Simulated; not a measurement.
## Ligand exchange: CBr3Cl + SiH2(CH3)F → CBr3F + SiH2(CH3)Cl

Gas-phase species: CBr3Cl (tribromochloromethane) `ClC(Br)(Br)Br`, singlet; SiH2(CH3)F, singlet; CBr3F (tribromofluoromethane) `FC(Br)(Br)Br`, singlet; SiH2(CH3)Cl ((chlorosilyl)methane), singlet. The partners trade Cl for F: C–Cl and Si–F bonds give way to C–F and Si–Cl.

Shapes, held fixed at every level: PBE0-D4/def2-TZVP. Programs: an electronic-structure code. The zero-point and thermal change to 298 K, harmonic and unscaled (PBE0-D4/def2-TZVP), is +1.0 kJ/mol.

```csv
level,kind,ΔH(298 K) (kJ/mol),less CCSD(T)/def2-TZVPP
HF/def2-SVP,Hartree–Fock,-3.1,-33.1
SPW92/def2-TZVPP,LDA,+13.0,-17.0
wB97X-V/def2-TZVPP,range-separated hybrid,+18.3,-11.7
B2PLYP/def2-TZVPP,double hybrid,+27.2,-2.8
MP2/def2-SVP,perturbation theory,+23.7,-6.3
CCSD(T)/def2-SVP,coupled cluster or CI,+13.8,-16.2
CCSD/def2-TZVPP,coupled cluster or CI,+28.5,-1.5
CCSD(T)/def2-TZVPP,coupled cluster or CI,+30.0,0.0
```

The highest level, CCSD(T)/def2-TZVPP, gives ΔH(298 K) = +30.0 kJ/mol; the levels span -3.1 to +30.0. They disagree on the sign: 7 of 8 are positive. The column of differences is taken from that level and isn't an error. No measured value is set beside it here. Relativity is left out for Br. Outer-core shells of Br are correlated, in sets that cover them unevenly.

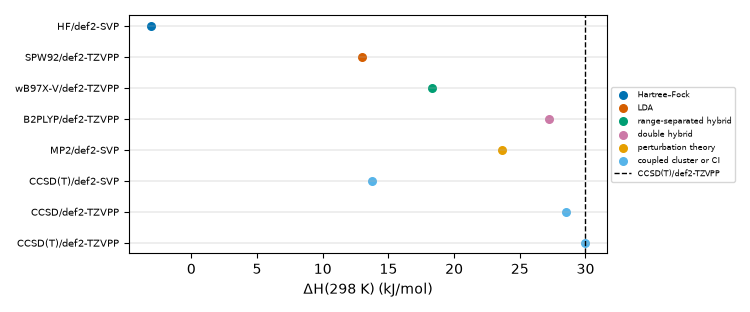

The values of the table, level by level.

Time and hardware: 24 timed runs behind this (inputs of 5 to 8 atoms) took 1.1 s to 3.2 min of wall time each (median 6.3 s), on 2 to 4 threads of AMD EPYC 7R13 or Arm Neoverse V2 (where recorded), plus one NVIDIA H100 GPU for 4 of the runs. Some hosts and some GPUs were shared with other jobs. The program was a development build.
